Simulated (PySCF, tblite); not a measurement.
# C4H6BBrO: geometry, infrared bands and NMR shifts

What infrared bands and NMR shifts should C4H6BBrO (`BrB1CCC=CO1`) show?

The runs use tblite 0.8.0 and PySCF 2.14.0, with density-fitted response routines of our own; the level of theory stands in each step. All values are computed, except where a source is named. Atoms are numbered from 0 throughout.

## Step 1: The starting structure

13 atoms, charge 0, multiplicity 1; geometry from: force field or distance geometry start.

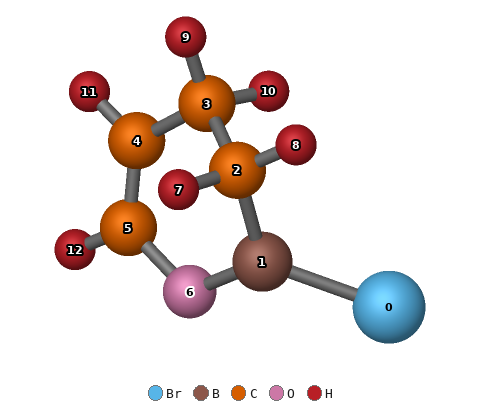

As it starts; bromine blue, boron brown, carbon orange, oxygen pink, hydrogen red, atoms numbered.

## Step 2: Relaxing the molecule with GFN2-xTB

What the job is given:

```
{"job": {"kind": "relax", "xc": "GFN2-xTB", "basis": "xTB"}, "charge": 0, "multiplicity": 1}
Br    -2.162000     2.376100    -0.823700
B     -0.784800     1.332700     0.129000
C     -1.052000    -0.127200     0.703300
C     -0.227700    -1.052000    -0.151000
C      1.179100    -0.635000    -0.282600
C      1.601900     0.612200    -0.241300
O      0.657300     1.642000    -0.028700
H     -0.660300    -0.101600     1.763400
H     -2.135000    -0.379700     0.700300
H     -0.329700    -2.111500     0.200000
H     -0.659200    -0.971000    -1.185900
H      1.914000    -1.423400    -0.452600
H      2.654000     0.838900    -0.347800
```

The run is started by

```sh
OMP_NUM_THREADS=1 python probes_run.py task.json out
```

This one command runs all jobs of the session in turn.

The log of the run:

```text
step      E/eV     max force
  0    -572.41620    2.836
  1    -572.72497    1.713
  2    -572.89765    1.397
  3    -572.97856    1.023
  4    -573.08031    0.680
  5    -573.10026    0.467
  6    -573.12370    0.526
  7    -573.15012    0.484
  8    -573.16466    0.404
  9    -573.17763    0.238
 10    -573.18687    0.277
 11    -573.19544    0.271
 12    -573.20438    0.256
 13    -573.21433    0.237
 14    -573.22452    0.278
 15    -573.23517    0.314
 16    -573.24613    0.305
 17    -573.25593    0.288
 18    -573.26346    0.227
 19    -573.26907    0.252
 20    -573.27449    0.266
 21    -573.28095    0.198
 22    -573.28706    0.151
 23    -573.29053    0.129
 24    -573.29248    0.139
 25    -573.29465    0.143
 26    -573.29729    0.144
 27    -573.30031    0.146
 28    -573.30302    0.142
 29    -573.30522    0.134
 30    -573.30725    0.154
 31    -573.30961    0.177
 32    -573.31230    0.149
 33    -573.31480    0.123
 34    -573.31679    0.106
 35    -573.31846    0.089
 36    -573.31972    0.080
 37    -573.32072    0.082
 38    -573.32157    0.089
 39    -573.32226    0.067
 40    -573.32278    0.053
 41    -573.32323    0.058
 42    -573.32374    0.066
 43    -573.32426    0.067
 44    -573.32470    0.057
 45    -573.32510    0.066
 46    -573.32559    0.080
 47    -573.32624    0.084
 48    -573.32705    0.076
 49    -573.32783    0.088
 50    -573.32836    0.064
 51    -573.32862    0.030
 52    -573.32874    0.024
 53    -573.32882    0.023
 54    -573.32889    0.029
 55    -573.32897    0.021
 56    -573.32903    0.016
 57    -573.32906    0.015
 58    -573.32908    0.012
 59    -573.32910    0.010
 60    -573.32911    0.008
```

Relaxation path: (not every step is listed)

```csv
step,energy from step 0 (eV),largest force (eV/Å)
0,0.0000,2.8357
1,-0.3088,1.7129
2,-0.4814,1.3971
3,-0.5624,1.0229
4,-0.6641,0.6796
5,-0.6841,0.4671
6,-0.7075,0.5259
7,-0.7339,0.4840
8,-0.7485,0.4039
12,-0.7882,0.2564
16,-0.8299,0.3051
20,-0.8583,0.2660
24,-0.8763,0.1385
28,-0.8868,0.1419
32,-0.8961,0.1490
36,-0.9035,0.0802
40,-0.9066,0.0530
44,-0.9085,0.0574
48,-0.9108,0.0765
52,-0.9125,0.0239
55,-0.9128,0.0207
56,-0.9128,0.0164
57,-0.9129,0.0147
58,-0.9129,0.0124
59,-0.9129,0.0100
60,-0.9129,0.0081
```

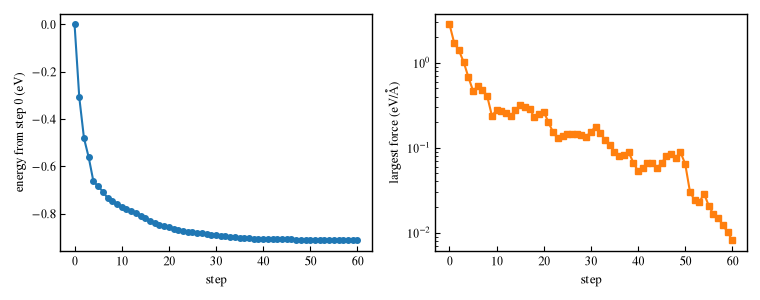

Energy and force, step by step.

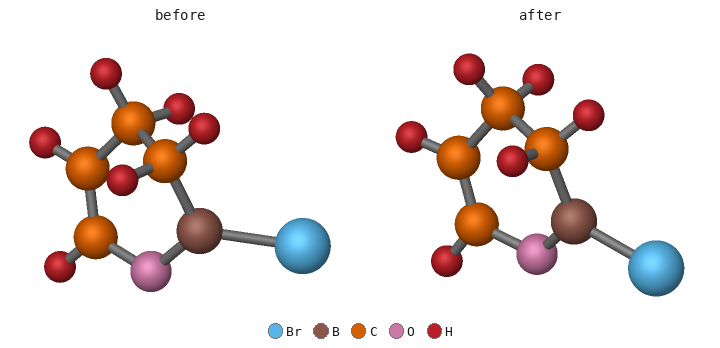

Before and after, at one scale.

Distances of close pairs at the start and the end, largest changes first:

```csv
bond,before (Å),after (Å),change (Å)
B1–O6,1.483,1.337,-0.146
Br0–B1,1.973,1.886,-0.087
C5–O6,1.413,1.373,-0.041
C2–C3,1.505,1.540,+0.035
C2–H7,1.130,1.097,-0.033
C3–H9,1.121,1.091,-0.029
C3–C4,1.473,1.502,+0.029
C3–H10,1.124,1.097,-0.027
```

The end geometry stands in the next job.

## Step 3: Harmonic vibrations with GFN2-xTB

What the job is given:

```
{"job": {"kind": "ir", "xc": "GFN2-xTB", "basis": "xTB"}, "charge": 0, "multiplicity": 1}
Br    -1.901634     2.793428    -0.076913
B     -0.702817     1.339368     0.006016
C     -1.107596    -0.108921     0.528331
C     -0.194567    -1.169991    -0.113150
C      1.216951    -0.672810    -0.240243
C      1.508945     0.614184    -0.350459
O      0.557074     1.603199    -0.356930
H     -0.967993    -0.134363     1.616150
H     -2.154456    -0.364025     0.353389
H     -0.211381    -2.093176     0.468564
H     -0.563346    -1.414948    -1.116583
H      2.009263    -1.401891    -0.277611
H      2.507168     1.010432    -0.458289
```

The log of the run:

```text
mode    cm-1     km/mol
  1      91.4      3.37
  2     164.0      1.06
  3     201.7      3.27
  4     274.5      0.88
  5     352.7      9.08
  6     461.3     28.57
  7     470.3      3.39
  8     615.5     13.39
  9     717.3     42.15
 10     780.5      2.93
 11     861.6      8.74
 12     867.3      3.77
 13     937.4     16.93
 14     955.1     16.02
 15     964.1     91.02
 16    1009.3     64.65
 17    1103.4     69.39
 18    1123.9      3.66
 19    1164.2     36.90
 20    1208.6     36.53
 21    1269.5    328.62
 22    1287.3     13.44
 23    1313.1     86.42
 24    1335.9      2.16
 25    1468.1      3.41
 26    1475.9      9.00
 27    1699.7     36.63
 28    2915.2      6.57
 29    2928.0     46.07
 30    2981.7     40.25
 31    2989.3     29.36
 32    3085.8     10.64
 33    3111.9     32.73
```

Which atoms move in the most intense modes:

```csv
cm⁻¹,km/mol,atoms
717,42.1,"C5 13 %, H7 12 %, H10 11 %"
964,91.0,B1 63 %
1009,64.7,"C5 25 %, O6 25 %, H11 12 %"
1103,69.4,"C3 20 %, H9 16 %, C2 12 %"
1270,328.6,"O6 27 %, B1 27 %, H11 22 %, C5 12 %"
1313,86.4,"H12 39 %, B1 14 %, H11 11 %, O6 11 %"
2928,46.1,"H7 66 %, H10 25 %"
2982,40.2,H9 81 %
```

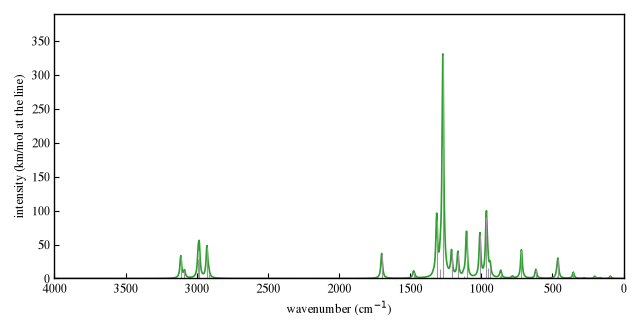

The infrared spectrum from these modes, unscaled. Lines are broadened to a width of 14 cm⁻¹ (Lorentzian).

## Step 4: Shielding tensors: PBE0/pcSseg-1

Settings changed since step 3:

```diff
@@ -1,2 +1,2 @@
-{"job": {"kind": "ir", "xc": "GFN2-xTB", "basis": "xTB"}, "charge": 0, "multiplicity": 1}
+{"job": {"kind": "nmr", "xc": "PBE0", "basis": "pcSseg-1"}, "charge": 0, "multiplicity": 1}
 Br    -1.901634     2.793428    -0.076913
```

With the program's defaults for keys left out, this is: GIAO PBE0/pcSseg-1 NMR shielding, non-relativistic, gas phase.

The log of the run:

```text
coarse grid: 53248 points
cycle   1  E = -2829.3630426121  dE = -9.975e-02  |g| = 8.850e-01  |ddm| = 3.423e+00
cycle   2  E = -2829.3102570148  dE =  5.279e-02  |g| = 8.712e-01  |ddm| = 9.410e-01
cycle   3  E = -2829.4248432964  dE = -1.146e-01  |g| = 2.592e-01  |ddm| = 7.119e-01
cycle   4  E = -2829.4357213289  dE = -1.088e-02  |g| = 6.042e-02  |ddm| = 1.822e-01
cycle   5  E = -2829.4363799916  dE = -6.587e-04  |g| = 2.339e-02  |ddm| = 6.303e-02
cycle   6  E = -2829.4365097591  dE = -1.298e-04  |g| = 5.711e-03  |ddm| = 2.193e-02
cycle   7  E = -2829.4365171362  dE = -7.377e-06  |g| = 9.277e-04  |ddm| = 4.755e-03
final grid: 112560 points
cycle   8  E = -2829.4365049993  dE =  8.037e-08  |g| = 1.130e-03  |ddm| = 1.983e-03
cycle   9  E = -2829.4365047066  dE =  2.926e-07  |g| = 1.572e-03  |ddm| = 2.169e-03
cycle  10  E = -2829.4365052966  dE = -5.899e-07  |g| = 2.426e-04  |ddm| = 1.335e-03
cycle  11  E = -2829.4365053104  dE = -1.384e-08  |g| = 2.740e-05  |ddm| = 2.069e-04
cycle  12  E = -2829.4365053105  dE = -9.004e-11  |g| = 5.733e-06  |ddm| = 1.834e-05
converged SCF energy = -2829.4365053105

GIAO shielding tensors (ppm)
atom      isotropic    diamagn.    paramagn.     s11        s22        s33       span
  0 Br    2348.283    3124.432    -776.149   1860.184   2473.272   2711.392    851.208
  1 B       52.995     190.798    -137.803     19.207     54.594     85.184     65.977
  2 C      167.721     252.519     -84.798    154.468    168.716    179.979     25.512
  3 C      164.972     246.527     -81.555    153.119    168.364    173.432     20.313
  4 C       70.075     257.498    -187.423    -33.432     85.061    158.595    192.027
  5 C       37.949     247.717    -209.767    -67.066     76.956    103.958    171.024
  6 O       97.395     390.881    -293.486    -93.960     48.727    337.419    431.379
  7 H       30.285      30.379      -0.094     25.663     29.668     35.525      9.862
  8 H       30.120      30.262      -0.142     25.223     30.519     34.617      9.393
  9 H       29.480      29.998      -0.517     24.312     27.984     36.145     11.833
 10 H       29.373      29.846      -0.473     24.967     27.489     35.663     10.696
 11 H       26.332      30.879      -4.547     24.369     26.753     27.876      3.507
 12 H       24.953      28.797      -3.844     21.837     25.619     27.403      5.565
```

Wall time 56 s (1 thread of Arm Neoverse N1, shared host); peak memory 0.84 GiB.

Shifts follow as δ = σ(reference) − σ, with reference shieldings (ppm) from runs at the same level and on the same kind of geometry: ¹H TMS 31.72, ¹³C TMS 186.9, ¹⁷O H2O 336.1, ¹¹B BF3·OEt2 100.1, ⁷⁹Br HBr 2622. The references are single molecules in the gas phase, so shifts against H2O, NH3, PH3, H3PO4 or CFCl3 are not on the usual liquid scales and can be off by tens of ppm. Atoms listed in one row are averaged.

```csv
atoms,environment,σ (ppm),δ (ppm),δ scaled to CDCl3
C5,alkene carbon bearing oxygen,37.9,149.0,143.5
C4,β carbon of an enol-ether or enamine type C=C,70.1,116.9,112.1
C3,allylic sp3 CH2,165.0,22.0,19.5
C2,sp3 CH2 bonded to B,167.7,19.2,16.8
H12,hydrogen on an alkene carbon bearing oxygen,24.95,6.76,6.48
H11,hydrogen on a β carbon of an enol-ether or enamine type C=C,26.33,5.38,5.18
"H9, H10",hydrogen on an allylic sp3 CH2,29.43,2.29,2.26
"H7, H8",hydrogen on an sp3 CH2 bonded to B,30.20,1.51,1.53
Br0,bromine bonded to B,2348,274,–
B1,"boron bonded to C, Br, O, in a 6-membered ring",53.0,47.1,–
O6,"oxygen bonded to C, B, in a 6-membered ring",97.4,238.7,–
```

The scaled column applies a straight-line fit of computed shieldings to shifts measured in CDCl3, with any fitted terms for Cl, Br or S neighbours (root-mean-square error 0.16 ppm for H, 1.9 ppm for C).

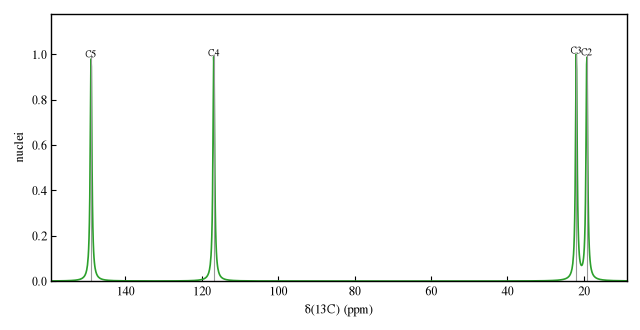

¹³C lines at the computed shifts, without couplings. Lines are broadened to a width of 0.52 ppm (Lorentzian).

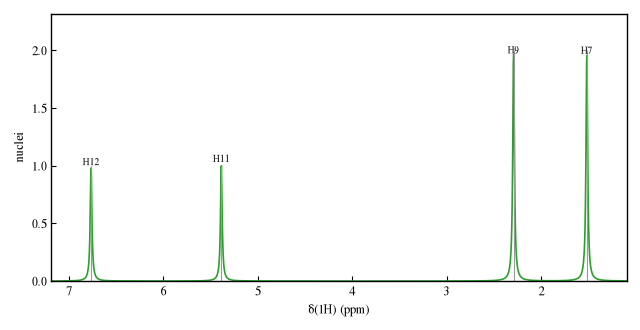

¹H lines at the computed shifts, without couplings. Lines are broadened to a width of 0.02 ppm (Lorentzian).

The run also stored atomic charges by several schemes (e):

```csv
atoms,Mulliken,IAO,Hirshfeld,ESP fit
Br0,-0.26,-0.03,-0.08,-0.16
B1,0.61,0.29,0.19,0.40
C2,-0.47,-0.43,-0.15,-0.32
C3,-0.19,-0.26,-0.07,0.46
C4,-0.24,-0.20,-0.06,-0.50
C5,0.17,0.03,0.02,0.16
O6,-0.41,-0.34,-0.15,-0.36
```

ESP fit charges:

Br0 -0.16; B1 0.40; C2 -0.32; C3 0.46; C4 -0.50; C5 0.16; O6 -0.36; H7 0.10; H8 0.03; H9 -0.06; H10 -0.03; H11 0.16; H12 0.12

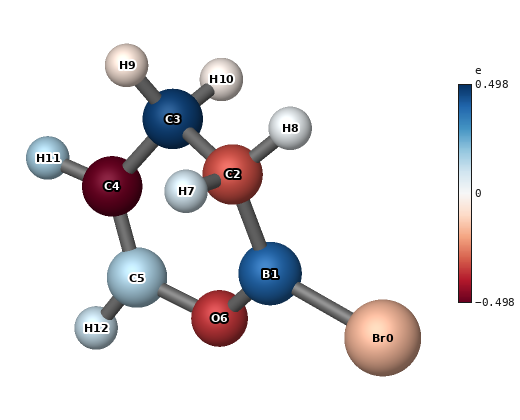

ESP fit charges, as colours on the atoms.

Mayer bond orders: Br0–B1 1.07, B1–C2 0.97, C2–C3 1.04, C3–C4 1.02, C4–C5 1.89, C5–O6 0.93, O6–B1 1.22.

Ring of atoms B1, C2, C3, C4, C5, O6: NICS(0) 1.3, NICS(1) -0.8, NICS(1)zz 3.0 ppm (means of both faces).

The fields below are evaluated on a grid from the run's orbitals.

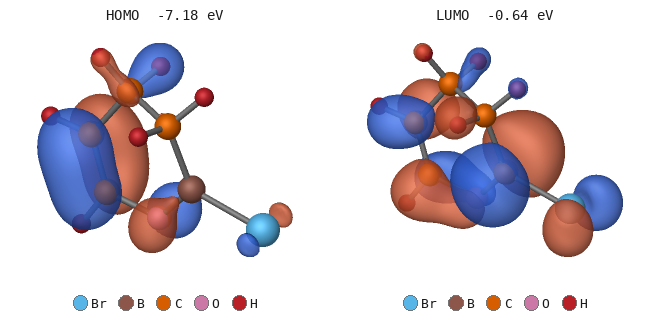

PBE0/pcSseg-1 orbitals near the gap, drawn at the value that encloses 70 % of each; the two colours are the two signs.

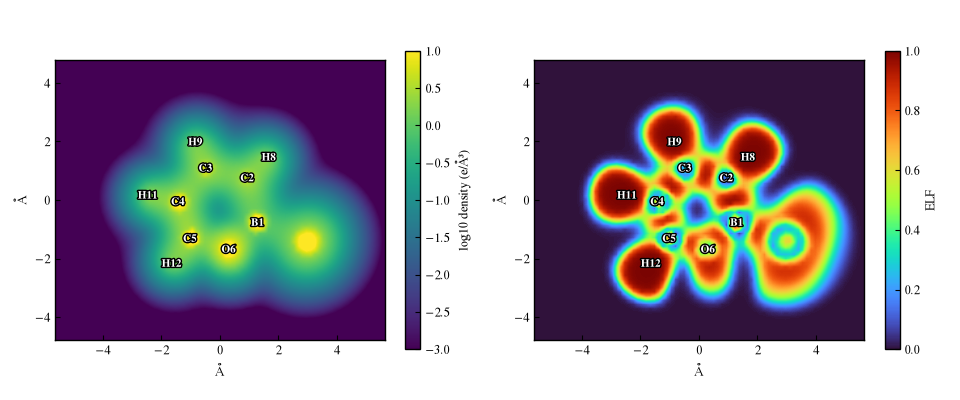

Density (left) and ELF (right) in a plane through or near 10 of the atoms.

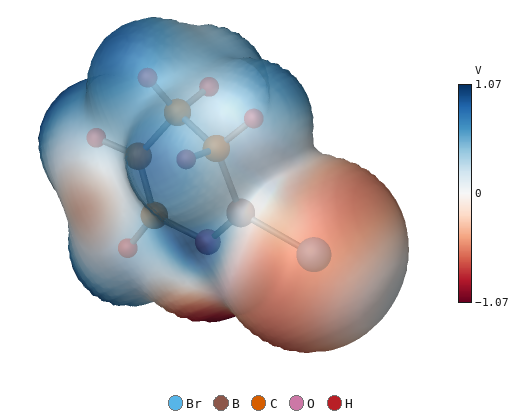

Electrostatic potential on the surface of density 0.002 e/bohr³; red is low, blue high. It runs from -1.02 V near O6 to 1.07 V near B1.

## Step 5: Summary of results

| quantity | value |
| --- | --- |
| strongest single infrared mode (GFN2-xTB) | 1270 cm⁻¹, 329 km/mol |
| zero-point energy (GFN2-xTB) | 60.3 kcal/mol |
| ¹³C shifts against TMS (PBE0/pcSseg-1) | 149.0, 116.9, 22.0, 19.2 ppm |
| ¹H shifts against TMS (PBE0/pcSseg-1, means over atoms taken as alike) | 6.76, 5.38, 2.29, 1.51 ppm |
| ⁷⁹Br shifts against HBr (PBE0/pcSseg-1) | 274 ppm |
| ¹¹B shifts against BF3·OEt2 (PBE0/pcSseg-1) | 47.1 ppm |
| ¹⁷O shifts against H2O (PBE0/pcSseg-1) | 238.7 ppm |
| surface potential, least and greatest | -1.02 V and 1.07 V |

In words: The optimisation took 60 steps and gained 0.913 eV; among the close pairs (by a distance rule), B1–O6 changed most, from 1.483 to 1.337 Å. All 33 modes are real, so the xTB geometry is a minimum. The strongest single mode, at 1270 cm⁻¹, is spread over several atoms, O6, B1, H11, C5 among them. GFN2-xTB is a fitted tight-binding method: band positions and strengths are rough. Its intensities can rank the bands wrongly. C5 (alkene carbon bearing oxygen) lies farthest downfield among carbon, at 149.0 ppm; an sp2 carbon further deshielded by the attached heteroatom. H12 (hydrogen on an alkene carbon bearing oxygen) lies farthest downfield among hydrogen, at 6.76 ppm; olefinic region. At PBE0/pcSseg-1: The widest tensor belongs to Br0: span 851 ppm, with a paramagnetic part of -776 ppm. At PBE0/pcSseg-1, counted by nearest atom on the grid, the HOMO lies on C4, C5 about 29 % each; O6 14 %, the LUMO on B1 41 %; C4, C5 about 11 % each. Spin-orbit coupling is left out, which matters for shieldings and couplings at and beside the heavy atoms.
